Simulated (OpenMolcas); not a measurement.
**Run report: Nb³⁺ complex, multiconfigurational calculation**

- system: Nb³⁺ with 6 ligands (F; tetragonal octahedron, 2.14 Å), neutralised by 6 outer point charges of +0.5 e, whose field is part of the energies.
- method: state-averaged SS-CASPT2, IPEA shift 0.25, imaginary shift 0.2 hartree, closed shells 4s 4p of the metal and the valence shells of the ligands correlated, active space 2 electrons in the shell 4d, basis ANO-RCC-VDZP on the metal and ANO-RCC-VDZP on the ligands, DKH2 scalar Hamiltonian, spin-orbit coupling by RASSI with atomic mean-field integrals (OpenMolcas)

**Input file**
```
&GATEWAY
Coord
7

Nb 0.0 0.0 0.0
F 2.140000 0.000000 0.000000
F 0.000000 2.140000 0.000000
F -2.140000 0.000000 0.000000
F 0.000000 -2.140000 0.000000
F 0.000000 0.000000 2.225600
F 0.000000 0.000000 -2.225600
Basis=Nb.ANO-RCC-VDZP,F.ANO-RCC-VDZP
Group=XYZ
NoMove
AngMom=0.0 0.0 0.0
AMFI
RICD
XField
3 Angstrom 0
4.540000 0.000000 0.000000 0.500000
0.000000 4.540000 0.000000 0.500000
0.000000 0.000000 4.625600 0.500000
&SEWARD
&RASSCF
FileOrb=start.orb
Symmetry=1
Spin=3
nActEl=2 0 0
Inactive=24 24
Ras2=5 0
CIRoot=10 10 1
SDav=10
CIMx=300
Iter=150 100
PrWF=0.3
OrbListing=Nothing
MaxOrb=0
LevShft=1.0
>>> COPY $Project.JobIph JOB001
&RASSCF
FileOrb=start.orb
Symmetry=1
Spin=1
nActEl=2 0 0
Inactive=24 24
Ras2=5 0
CIRoot=15 15 1
SDav=15
CIMx=300
Iter=150 100
PrWF=0.3
OrbListing=Nothing
MaxOrb=0
LevShft=1.0
>>> COPY $Project.JobIph JOB002
&RASSI
NrOfJobIphs=2 10 15
1 2 3 4 5 6 7 8 9 10
1 2 3 4 5 6 7 8 9 10 11 12 13 14 15
IphNames
JOB001
JOB002
EJob
SpinOrbit
DIPRint=1.0
SOCoupling=1000.0
Subsets=2
Property=9
'ANGMOM' 1 'ANGMOM' 2 'ANGMOM' 3 'MLTPL  1' 1 'MLTPL  1' 2 'MLTPL  1' 3
'AMFI' 1 'AMFI' 2 'AMFI' 3
SOProperty=3
'ANGMOM' 1 'ANGMOM' 2 'ANGMOM' 3
>>> COPY JOB001 $Project.JobIph
&CASPT2
Multistate=10 1 2 3 4 5 6 7 8 9 10
NoMult
Frozen=11 9
IPEA=0.25
Imaginary=0.2
MaxIter=60
WThr=0.0 0.3 0.05
PrWF=0.5
NoMix
>>> COPY JOB002 $Project.JobIph
&CASPT2
Multistate=15 1 2 3 4 5 6 7 8 9 10 11 12 13 14 15
NoMult
Frozen=11 9
IPEA=0.25
Imaginary=0.2
MaxIter=60
WThr=0.0 0.3 0.05
PrWF=0.5
NoMix
```

The file start.orb holds starting orbitals from an earlier step. A driver script formed the levels outside the program, from RASSI's spin-orbit matrix and the CASPT2 energies (for multi-state variants, the effective Hamiltonian), averaged over the components of each term or state. The log and the time are those of the CASPT2 step.

Launched with:
```bash
OMP_NUM_THREADS=1 MOLCAS_MEM=2457 MOLCAS_PROJECT=a pymolcas a.inp > a.log  # once for each step of the input, in one work folder
```

**The program's output (extracts)**
```
--- CASPT2 ---
Orbital specifications:
      -----------------------

      Symmetry species                           1   2
                                                ag  au
      Frozen orbitals                           11   9
      Inactive orbitals                         13  15
      Active orbitals                            5   0
      Secondary orbitals                        34  40
      Deleted orbitals                           0   0
      Number of basis functions                 63  64
Type of calculation                        SS-CASPT2
      Fock operator                              state-specific
      IPEA shift                                 0.25
      Real shift                                 0.00
      Imaginary shift                            0.20
      The input orbitals will be transformed to quasi-canonical
Reference energy:       -4415.3633765020
      E2 (Non-variational):      -1.5373721095
      Shift correction:          -0.0049068470
      E2 (Variational):          -1.5422789565
      Total energy:           -4416.9056554585
      Residual norm:              0.0000005162
      Reference weight:           0.71638
      Contributions to the CASPT2 correlation energy
      Active & Virtual Only:         -0.0041163472
      One Inactive Excited:          -0.0887121730
      Two Inactive Excited:          -1.4445435893
Reference energy:       -4415.3596917184
      E2 (Non-variational):      -1.5374362064
      Shift correction:          -0.0049133584
      E2 (Variational):          -1.5423495648
      Total energy:           -4416.9020412832
      Residual norm:              0.0000005558
      Reference weight:           0.71630
      Contributions to the CASPT2 correlation energy
      Active & Virtual Only:         -0.0042129139
      One Inactive Excited:          -0.0893935723
      Two Inactive Excited:          -1.4438297202
::    CASPT2 Root  1     Total energy:  -4416.90565546
::    CASPT2 Root  2     Total energy:  -4416.90204128
::    CASPT2 Root  3     Total energy:  -4416.90204130
::    CASPT2 Root  4     Total energy:  -4416.82445701
::    CASPT2 Root  5     Total energy:  -4416.81871554
::    CASPT2 Root  6     Total energy:  -4416.81871557
::    CASPT2 Root  7     Total energy:  -4416.79115187
::    CASPT2 Root  8     Total energy:  -4416.79115184
::    CASPT2 Root  9     Total energy:  -4416.77530676
::    CASPT2 Root 10     Total energy:  -4416.72851405
--- CASPT2 ---
Orbital specifications:
      -----------------------

      Symmetry species                           1   2
                                                ag  au
      Frozen orbitals                           11   9
      Inactive orbitals                         13  15
      Active orbitals                            5   0
      Secondary orbitals                        34  40
      Deleted orbitals                           0   0
      Number of basis functions                 63  64
Type of calculation                        SS-CASPT2
      Fock operator                              state-specific
      IPEA shift                                 0.25
      Real shift                                 0.00
      Imaginary shift                            0.20
      The input orbitals will be transformed to quasi-canonical
Reference energy:       -4415.3174950046
      E2 (Non-variational):      -1.5470349944
      Shift correction:          -0.0050503549
      E2 (Variational):          -1.5520853493
      Total energy:           -4416.8695803539
      Residual norm:              0.0000002883
      Reference weight:           0.71384
      Contributions to the CASPT2 correlation energy
      Active & Virtual Only:         -0.0084359508
      One Inactive Excited:          -0.0907531063
      Two Inactive Excited:          -1.4478459373
Reference energy:       -4415.3171808093
      E2 (Non-variational):      -1.5467230299
      Shift correction:          -0.0050190051
      E2 (Variational):          -1.5517420350
      Total energy:           -4416.8689228444
      Residual norm:              0.0000002815
      Reference weight:           0.71406
      Contributions to the CASPT2 correlation energy
      Active & Virtual Only:         -0.0077406398
      One Inactive Excited:          -0.0911219609
      Two Inactive Excited:          -1.4478604292
::    CASPT2 Root  1     Total energy:  -4416.86958035
::    CASPT2 Root  2     Total energy:  -4416.86892284
::    CASPT2 Root  3     Total energy:  -4416.86481372
::    CASPT2 Root  4     Total energy:  -4416.86481370
::    CASPT2 Root  5     Total energy:  -4416.86410118
::    CASPT2 Root  6     Total energy:  -4416.82063183
::    CASPT2 Root  7     Total energy:  -4416.78508854
::    CASPT2 Root  8     Total energy:  -4416.78152971
::    CASPT2 Root  9     Total energy:  -4416.78152970
::    CASPT2 Root 10     Total energy:  -4416.76765814
::    CASPT2 Root 11     Total energy:  -4416.76765807
::    CASPT2 Root 12     Total energy:  -4416.75582491
::    CASPT2 Root 13     Total energy:  -4416.69249170
::    CASPT2 Root 14     Total energy:  -4416.69116324
::    CASPT2 Root 15     Total energy:  -4416.63628301
```

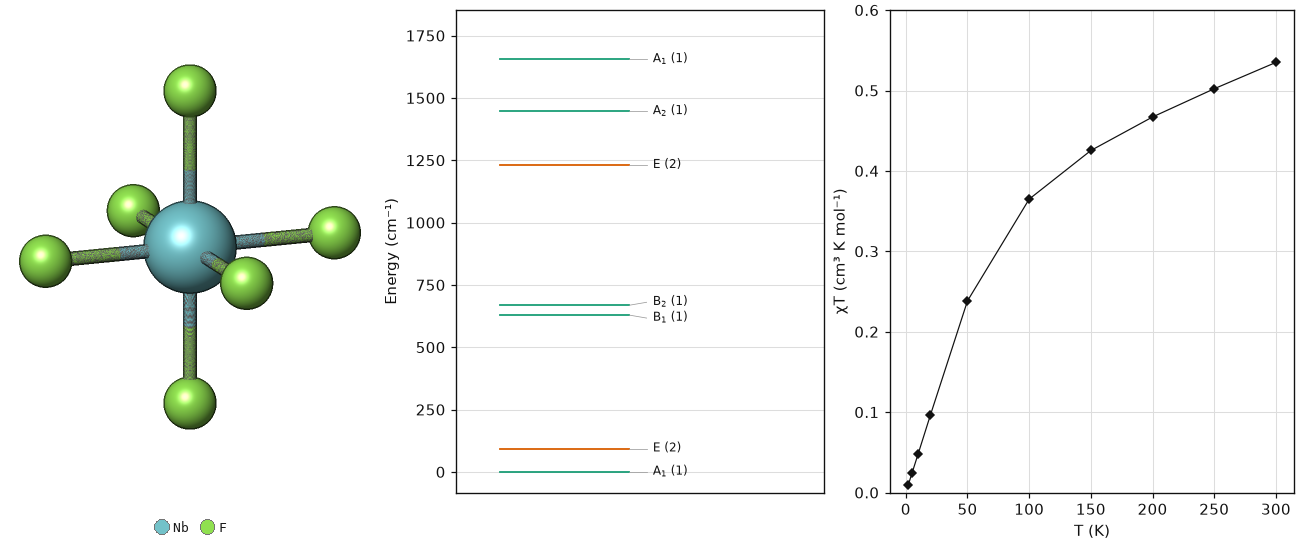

*Nb³⁺ (4d²) with 6 ligands, F⁻, at 2.14 Å (arrangement: tetragonal octahedron, D4h), axial distortion 1.04, neutralised by outer point charges of +0.5 e, and its levels and susceptibility. Labels give the representation in O, Td, D4 or D3 as the site allows (double group for half-integer spin) where it could be assigned and, in brackets, the degeneracy; spin-free states, where drawn, share the zero of the spin-orbit levels. Powder susceptibility by Van Vleck's formula.*

The ground level is A₁, non-degenerate, 100 % from states of spin multiplicity 3. The next level lies at 93 cm⁻¹ (E). χT is 0.00963 cm³ K mol⁻¹ at 2 K and 0.535 at 300 K, an effective moment of 2.07 μB.

**Summary**

| quantity | value |
| --- | --- |
| outcome | converged |
| energy of the lowest spin-free term | −4416.90566 hartree |
| energy of the lowest spin-orbit level | −4416.90705 hartree |
| CASPT2 correlation energy | −1.5423 hartree |
| largest spread among components of a term | 0.0 cm⁻¹ |
| lowest reference weight | 0.710 |
| hardware | 1 thread of Arm Neoverse V1, 24 GiB of memory available, shared host |
| wall time | 44 s |
| peak memory | 0.38 GiB |

**Remarks**

Limits: distances are set from ionic radii, not optimised.
